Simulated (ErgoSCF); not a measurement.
# SnH4 (SMILES [H][Sn]([H])([H])[H]), run twice

Aim: a single-point energy of SnH4 at HF/STO-3G.

The calculation is run with ErgoSCF 3.8.

4 further runs of the same task are left out: 1 that didn't finish, 3 set aside as unsound or not needed.

## Step 1: The molecule

The species is SnH4 (5 atoms), meant as a singlet with charge 0. As SMILES, `[H][Sn]([H])([H])[H]`. Geometry: a GFN2-xTB relaxation, a rough one for these elements and not checked as a minimum.

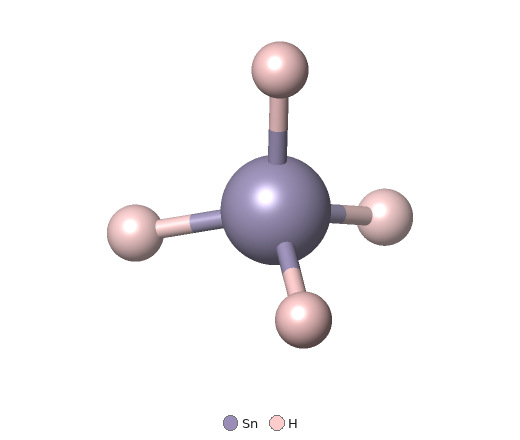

Viewed from a chosen angle; tin purple, hydrogen pink.

## Step 2: The input as first written

run.inp

```
set_nthreads("env")
tmpdir = "."
scf.max_iterations = 1
scf.use_diagonalization = 1
scf.output_mulliken_pop = 1
basis = "STO-3G"
scf.max_number_of_iterations = 53
molecule_inline Angstrom
Sn    -0.000990    -0.000230    -0.000480
H      0.011990    -0.018470     1.638220
H      1.540690     0.010760    -0.554870
H     -0.779740     1.342080    -0.527140
H     -0.771950    -1.334140    -0.555740
EOF
run "HF"
```

Started as:

```
$ ergo run.inp
```

Standard output:

```text
INMA ERGO version 3.8
INMA reading input from file run.inp
ERMA Variable max_iterations not found.
```

The script printed:

```text
line 3: Unknown variable at 'max_iterations'
line 3: Aborted.
```

It took 0.02 s on 1 thread of Arm Neoverse V1, shared host.

## Step 3: Reading the log

The input was rejected.

The log says `line 3: Unknown variable at 'max_iterations'`. The cause is that the input text is malformed or holds a word that the program doesn't know (`scf.max_iterations`).

## Step 4: Try two

input.ego

```
set_nthreads(1)
molecule_inline Angstrom
Sn    -0.000990    -0.000230    -0.000480
H      0.011990    -0.018470     1.638220
H      1.540690     0.010760    -0.554870
H     -0.779740     1.342080    -0.527140
H     -0.771950    -1.334140    -0.555740
EOF
scf.use_diagonalization = 1
tmpdir = "."
scf.output_mulliken_pop = 1
scf.max_number_of_iterations = 100
basis = "STO-3G"
run "HF"
```

The basis set STO-3G is read from a file made from the Basis Set Exchange's data (not shown).

Started as:

```
$ ergo input.ego
```

Standard output:

```text
[...]
INSC SCF_general constructor, number of basis functions: 31
[...]
INSC Energy   1 =      -6025.52325066812
[...]
INDE E_LUMO =          0.48995571632
[...]
INSC Energy   8 =      -5965.61874482017  ( diff     -0.000000000003638 )
[...]
RESC CONVERGED after   8 iterations.
RESC FINAL ENERGY:      -5965.61874482017
[...]
INSC SCF: dipole_moment_x [atomic units] =      -0.00291654
INSC SCF: dipole_moment_y [atomic units] =      -0.00032831
INSC SCF: dipole_moment_z [atomic units] =      -0.00119786
[...]
```

Run time: 2.5 s. Hardware: 1 thread of Arm Neoverse V1, shared host; peak memory 0.26 GiB.

## Step 5: What came out

At HF/STO-3G:

```
     quantity           value
 total energy  -5965.61874 Eh
dipole moment          0.01 D
```

Relativity is left out although the molecule holds a heavy atom.
